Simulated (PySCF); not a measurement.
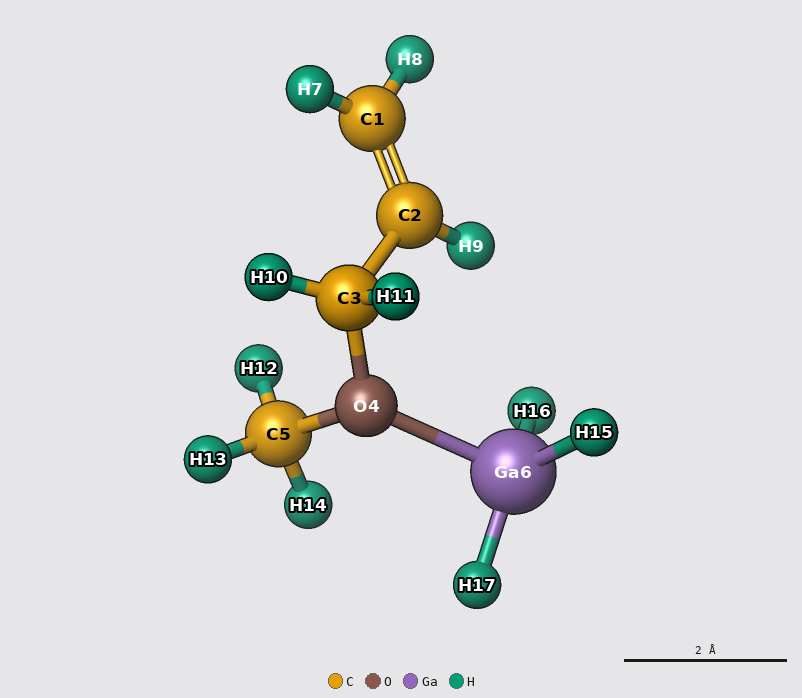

Atoms carry their numbers in the input. Geometry: a frame of a GFN2-xTB molecular-dynamics simulation, not a minimum.

Which atoms are bonded, and how long are the bonds?

```json
{"bond": "C1–C2", "length (Å)": "1.308"}
{"bond": "C1–H7", "length (Å)": "1.028"}
{"bond": "C1–H8", "length (Å)": "1.111"}
{"bond": "C2–C3", "length (Å)": "1.560"}
{"bond": "C2–H9", "length (Å)": "1.112"}
{"bond": "C3–O4", "length (Å)": "1.445"}
{"bond": "C3–H10", "length (Å)": "1.066"}
{"bond": "C3–H11", "length (Å)": "1.092"}
{"bond": "O4–C5", "length (Å)": "1.472"}
{"bond": "O4–Ga6", "length (Å)": "2.079"}
{"bond": "C5–H12", "length (Å)": "1.073"}
{"bond": "C5–H13", "length (Å)": "1.090"}
{"bond": "C5–H14", "length (Å)": "1.126"}
{"bond": "Ga6–H15", "length (Å)": "1.613"}
{"bond": "Ga6–H16", "length (Å)": "1.589"}
{"bond": "Ga6–H17", "length (Å)": "1.478"}
```

Timing: the PBE0/pcSseg-1 NMR shielding run behind this (17 atoms in its input) took 63 s (wall time) on one thread (processor not recorded).
